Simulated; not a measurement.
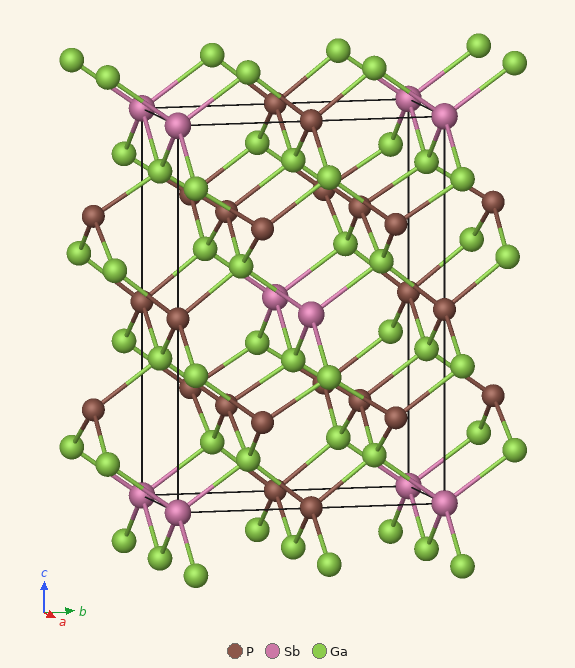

Ball-and-stick drawing of the structure, looking slightly off an axis. The conventional unit cell is drawn as a box. Atoms of adjacent cells appear where they bond to atoms in the box.

Ga4SbP3, space group Amm2 (No. 38), a = 3.976 Å, b = 7.962 Å, c = 11.257 Å, α = 90.00°, β = 90.00°, γ = 90.00°. The cell started as a structure type filled with these elements by a generator (whether the compound takes this form wasn't checked). Earlier steps of the study may have refined or changed the cell and positions. It went into a calculation with the program.

This one geometry was computed with an electronic-structure code (DFT, plane waves, PAW) at three levels of theory: HSE06, r2SCAN and PBE. It was relaxed beforehand with r2SCAN.

### Which level gives the highest pressure at this volume, and what does that say about its equilibrium volume?

Highest: PBE (2.3 GPa), which points to the largest equilibrium volume. Lowest, with the smallest volume: HSE06 (0.4 GPa) and r2SCAN (0.0 GPa). Levels within 0.5 GPa of each other can't be told apart.

### How does the band gap change with the level of theory?

PBE: a gap of 0.10 eV, direct; r2SCAN: a gap of 0.46 eV, direct; HSE06: a gap of 0.86 eV, direct.

### Collect the results in a table.

| level | cutoff (eV) | k-mesh of the run's cell | gap (eV) | pressure (GPa) |
| --- | --- | --- | --- | --- |
| HSE06 | 420 | 4×2×2 | 0.86 | 0.4 |
| r2SCAN | 500 | 6×4×4 | 0.46 | 0.0 |
| PBE | 420 | 6×4×4 | 0.10 | 2.3 |

Gaps are taken on the k-mesh, the band path or extra points of each run.

Wall time of the runs with 8 atoms in the input: r2SCAN single point, 20 s; PBE band structure, 25 s; HSE06 single point, 1.7 min. They ran on 4 threads of Arm Neoverse V1. Launch command: `dft run input.yaml --threads 4 --pin off --max-ram 6451MiB --backend cpu --events-out ev --progress --plain --runs-dir out`. This isn't a like-for-like benchmark. The hosts were shared with other jobs. The program was a development build.
